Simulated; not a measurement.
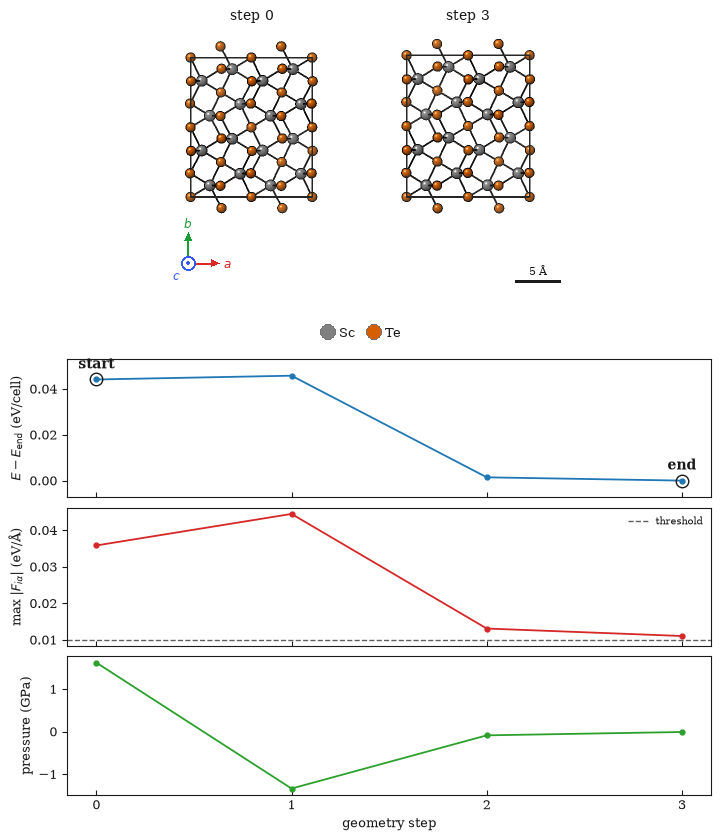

First and last geometry of a relaxation of crystalline Sc$_{2}$Te$_{3}$ (built on the Au2O3-43 type type), with the history of the run. The picture is a ball-and-stick view of the conventional cell (4 times the calculation's cell), seen along the c axis. Lengths and directions refer to the drawn axes.

Method: DFT, r2SCAN+rVV10, plane waves, PAW. Set-up: plane-wave cutoff 500 eV; k-point mesh 6 × 6 × 6; occupations fermi dirac; smearing width 0.03 eV; no spin polarisation; cell and atoms relaxed; force threshold 0.01 eV/Å; at most 120 steps.

**Read the history and describe the run.**

The run was cut off at its time limit before the relaxation converged, so the last structure is only a point on the way. After 3 geometry steps the energy has fallen by 44.1 meV per cell of the calculation. The largest force component goes from 0.036 to 0.011 eV/Å. Pressure: 1.62 GPa at the start and −0.01 GPa at the end. The largest moves relative to the cell, 0.028 Å, are those of Te atoms. By element the largest moves are Te 0.028 Å, Sc 0.013 Å. Cell: a 13.697 → 13.861 Å (+1.2 %), b 15.707 → 15.969 Å (+1.7 %), c 5.435 → 5.450 Å (+0.3 %). Volume +3.2 %. Among the contacts that change: Sc–Te 2.912 → 2.960 Å, Sc–Te 3.016 → 3.039 Å, Sc–Te 2.922 → 2.945 Å, Sc–Te 2.902 → 2.925 Å. The space group stays Fdd2 (No. 43). The run took 7.7 min on 4 threads of Arm Neoverse V1, with other jobs on the host, peak memory 2.8 GiB.
